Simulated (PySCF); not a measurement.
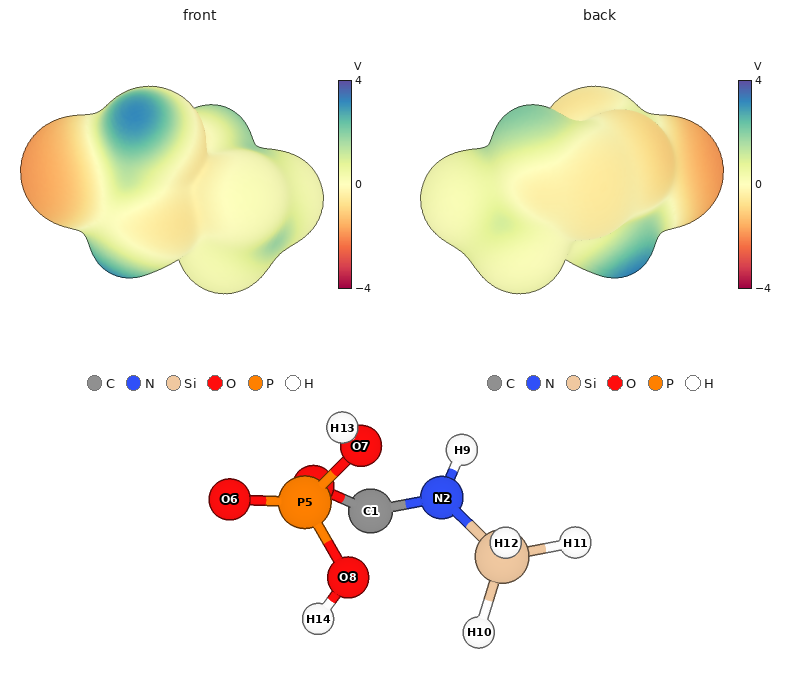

CH6NO4PSi (triplet). The molecular electrostatic potential painted on the density surface at 0.002 e/bohr³, seen from the front and from behind; the colour scale runs from red (negative) to blue (positive). The bare structure is drawn below in the same view.

Geometry: PBE0-D3(BJ)/def2-SVP.

The calculation used PySCF 2.14.0, density-fitted response routines, UKS B3LYP, IGLO-III on C N O P Si, pcH-1 on H, non-relativistic, mean-field spin-orbit, GIAO.

The calculation's input:

```
{"job": {"kind": "epr"}, "charge": 0, "multiplicity": 3}
C      0.224227    -1.049130     1.304550
N     -1.065081    -0.903245     0.914190
Si    -1.657510    -1.094539    -0.743165
O      1.134642    -0.050459     1.496512
P      1.547747     0.997095     0.324616
O      2.879077     1.594921     0.493378
O      0.297706     1.999342     0.312642
O      1.281775     0.172819    -1.037873
H     -1.742748    -0.684318     1.648173
H     -0.813984    -2.114993    -1.422518
H     -3.068041    -1.569265    -0.619547
H     -1.652249     0.177885    -1.520533
H      0.593759     2.900139     0.126250
H      2.034172    -0.390949    -1.262316
```

Launched as:

```sh
OMP_NUM_THREADS=1 python cluster_run.py task.json out
```

Where is the surface potential most negative and most positive?

Answer. The most negative region (about −1.8 V) lies over O6, the most positive (about +3.1 V) over H13 and H14. O6 is a likely acceptor of a hydrogen bond.

The PySCF run behind this (14 atoms in its input) took 5.6 min of wall time on one thread of Arm Neoverse N1, with a peak memory of 1.4 GiB. The host was shared with other jobs.
